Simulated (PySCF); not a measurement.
## NMR shielding calculation of C6H20F2O2Si4

The run: NMR shielding calculation of C6H20F2O2Si4. Method and program: GIAO B3LYP/6-31G* NMR shielding, non-relativistic, gas phase (PySCF 2.14.0).

The geometry comes from this level: GFN2-xTB. Figures and captions count atoms from 1; the log counts them from 0 in places.

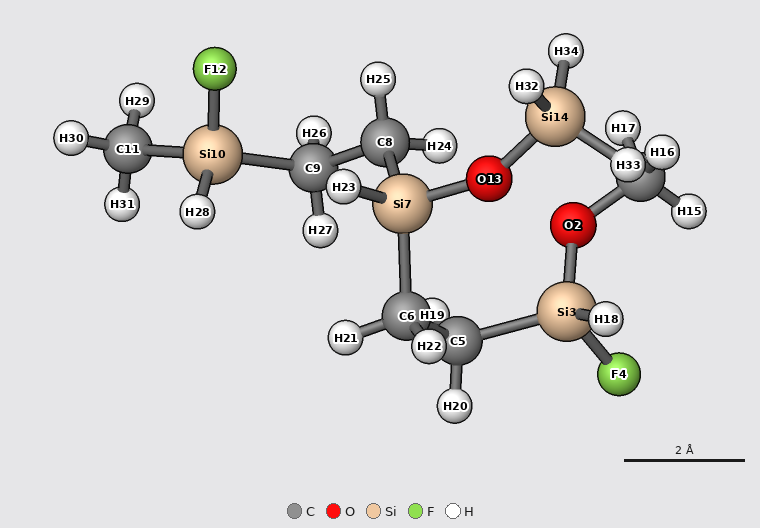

The structure (ball-and-stick view, seen at a tilt; atoms are numbered from 1 in the order of the input). Bond lengths as drawn: C–C 1.53 Å, C–H 1.09 Å, C–O 1.40 Å, C–Si 1.89 to 1.90 Å, F–Si 1.62 to 1.63 Å, H–Si 1.45 to 1.47 Å and O–Si 1.61 to 1.63 Å.

### Input file
```
{"job": {"xc": "B3LYP", "basis": "6-31G*", "kind": "nmr", "pop": false}, "charge": 0, "multiplicity": 1}
C      3.223423     1.301983    -1.809948
O      2.434057     0.247497    -1.332495
Si     2.860018    -1.049885    -0.475826
F      3.882693    -1.918513    -1.399532
C      1.273484    -2.048209    -0.254762
C      0.496654    -1.731546     1.026451
Si    -0.088309     0.072498     1.195241
C     -0.876481     0.745750    -0.395252
C     -1.992990    -0.116582    -0.991883
Si    -3.533816    -0.263460     0.103732
C     -5.062207    -0.752814    -0.904167
F     -3.832832     1.207200     0.718610
O      1.232687     0.966273     1.534295
Si     2.035171     2.341609     1.811420
H      4.093242     0.921802    -2.349125
H      3.560384     1.926057    -0.979856
H      2.609968     1.898854    -2.485806
H      3.680414    -0.805635     0.698782
H      0.621572    -1.893745    -1.116432
H      1.536474    -3.108620    -0.253020
H     -0.375524    -2.387147     1.080481
H      1.120061    -1.983404     1.885563
H     -0.967056     0.207510     2.364684
H     -0.084026     0.864505    -1.138549
H     -1.270436     1.745405    -0.202070
H     -2.279019     0.303456    -1.961201
H     -1.603444    -1.113570    -1.201468
H     -3.347308    -1.094812     1.287851
H     -5.256055    -0.043802    -1.704640
H     -5.945643    -0.781156    -0.273708
H     -4.948843    -1.733677    -1.354230
H      1.598954     2.863005     3.105579
H      3.444189     1.945455     1.822201
H      1.747097     3.297308     0.739936
```

The first line tells a small driver script what to run in PySCF; the rest is the geometry in Å.

Launch command:
```bash
OMP_NUM_THREADS=1 python <driver script> task.json out
```

### Log
```
coarse grid: 29760 points
cycle   1  E = -1748.7917303193  dE =  1.310e+00  |g| = 1.393e+00  |ddm| = 5.106e+00
cycle   2  E = -1748.2267261192  dE =  5.650e-01  |g| = 2.225e+00  |ddm| = 2.990e+00
cycle   3  E = -1749.1556844241  dE = -9.290e-01  |g| = 2.203e-01  |ddm| = 2.025e+00
cycle   4  E = -1749.1651364731  dE = -9.452e-03  |g| = 8.448e-02  |ddm| = 2.520e-01
cycle   5  E = -1749.1666381985  dE = -1.502e-03  |g| = 1.967e-02  |ddm| = 8.008e-02
cycle   6  E = -1749.1667074833  dE = -6.928e-05  |g| = 6.312e-03  |ddm| = 1.990e-02
cycle   7  E = -1749.1667158346  dE = -8.351e-06  |g| = 1.072e-03  |ddm| = 6.203e-03
final grid: 268016 points
cycle   8  E = -1749.0296124679  dE = -3.573e-05  |g| = 9.482e-03  |ddm| = 3.215e-02
cycle   9  E = -1749.0295953435  dE =  1.712e-05  |g| = 1.293e-02  |ddm| = 1.964e-02
cycle  10  E = -1749.0296348051  dE = -3.946e-05  |g| = 1.147e-03  |ddm| = 1.139e-02
cycle  11  E = -1749.0296350595  dE = -2.544e-07  |g| = 2.138e-04  |ddm| = 1.142e-03
cycle  12  E = -1749.0296350676  dE = -8.162e-09  |g| = 7.677e-05  |ddm| = 2.423e-04
cycle  13  E = -1749.0296350687  dE = -1.109e-09  |g| = 2.945e-05  |ddm| = 7.932e-05
cycle  14  E = -1749.0296350689  dE = -1.583e-10  |g| = 6.597e-06  |ddm| = 2.821e-05
```

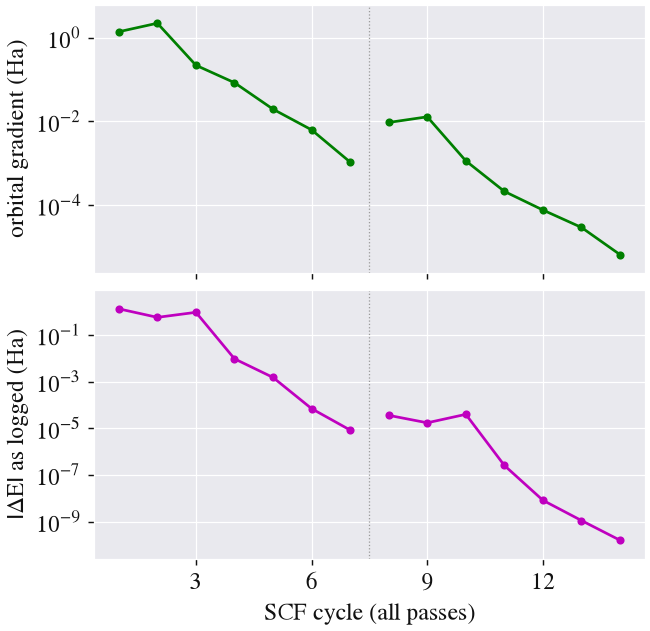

Convergence of the self-consistent field: orbital gradient and size of the energy change against the SCF cycle. The dotted line marks the change from a coarse to the final integration grid. The first 7 cycles use a coarse grid, the final grid takes over at cycle 8, and the field converges after 14 cycles in all.

```
converged SCF energy = -1749.0296350689

GIAO shielding tensors (ppm)
atom      isotropic    diamagn.    paramagn.     s11        s22        s33       span
  0 C      141.857     240.765     -98.908    116.291    121.480    187.801     71.510
  1 O      297.534     403.311    -105.777    233.359    322.243    337.000    103.641
  2 Si     410.716     880.403    -469.687    386.919    398.742    446.486     59.567
  3 F      327.098     466.986    -139.888    275.274    340.295    365.725     90.452
  4 C      179.610     250.655     -71.045    173.692    178.966    186.173     12.481
  5 C      180.926     250.577     -69.651    174.800    181.975    186.002     11.202
  6 Si     407.170     886.726    -479.556    370.666    421.252    429.594     58.928
  7 C      181.404     255.098     -73.695    169.858    178.580    195.773     25.915
  8 C      178.810     251.826     -73.016    170.794    177.474    188.163     17.368
  9 Si     383.402     879.987    -496.585    335.775    387.687    426.743     90.969
 10 C      190.982     247.859     -56.877    181.368    192.003    199.576     18.208
 11 F      384.453     469.905     -85.452    374.062    388.237    391.059     16.997
 12 O      308.409     399.496     -91.088    244.951    331.382    348.894    103.943
 13 Si     435.016     883.565    -448.549    403.588    408.942    492.519     88.930
 14 H       28.474      26.762       1.712     23.523     26.627     35.272     11.748
 15 H       28.470      29.604      -1.134     23.834     27.496     34.080     10.246
 16 H       28.711      30.191      -1.480     24.502     26.933     34.698     10.196
 17 H       27.086      32.093      -5.008     23.081     26.310     31.866      8.785
 18 H       31.500      36.047      -4.547     27.952     31.414     35.133      7.181
 19 H       31.567      30.678       0.889     25.854     30.427     38.421     12.567
 20 H       31.688      34.191      -2.503     28.035     29.214     37.814      9.779
 21 H       31.576      32.955      -1.379     27.581     29.847     37.301      9.720
 22 H       26.915      34.708      -7.793     22.902     26.127     31.716      8.814
 23 H       30.888      38.377      -7.490     26.076     28.719     37.868     11.792
 24 H       31.125      36.376      -5.252     25.824     32.087     35.463      9.639
 25 H       31.284      33.500      -2.216     25.862     30.566     37.423     11.561
 26 H       31.974      36.126      -4.152     26.290     33.880     35.753      9.463
 27 H       26.944      32.678      -5.734     23.542     26.468     30.822      7.280
 28 H       32.272      29.092       3.180     28.166     30.708     37.940      9.774
 29 H       32.145      26.279       5.867     27.765     29.348     39.323     11.558
 30 H       32.785      29.749       3.036     28.374     31.086     38.895     10.521
 31 H       27.115      30.428      -3.313     23.225     25.068     33.052      9.828
 32 H       27.187      31.226      -4.039     23.415     26.119     32.025      8.610
 33 H       27.154      33.081      -5.927     23.865     25.938     31.659      7.795
```

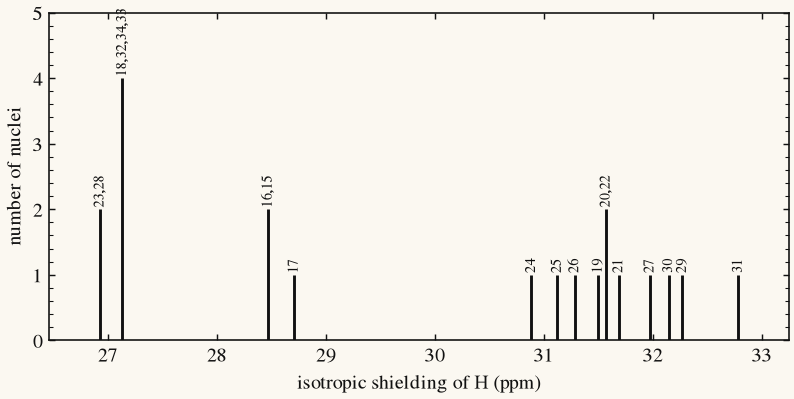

Isotropic shieldings of the hydrogen nuclei in this fixed geometry, labelled by atom number; shielding grows to the right, so chemical shift grows to the left. The least shielded is H23 (26.9 ppm), the most shielded H31 (32.8 ppm).

### Results in brief

| quantity | value |
| --- | --- |
| outcome | converged |
| total energy | −1749.029635 hartree |
| HOMO | −7.37 eV |
| LUMO | 0.32 eV |
| dipole moment | 1.11 D |
| isotropic shielding, C | 141.9 to 191.0 ppm |
| isotropic shielding, O | 297.5 to 308.4 ppm |
| isotropic shielding, Si | 383.4 to 435.0 ppm |
| isotropic shielding, F | 327.1 to 384.5 ppm |
| isotropic shielding, H | 26.9 to 32.8 ppm |
| hardware | 1 CPU thread, shared host |
| wall time | 91 s |
| peak memory | 1.5 GiB |

Hardware: one thread of AMD EPYC 7B13. The machine was shared with other jobs.
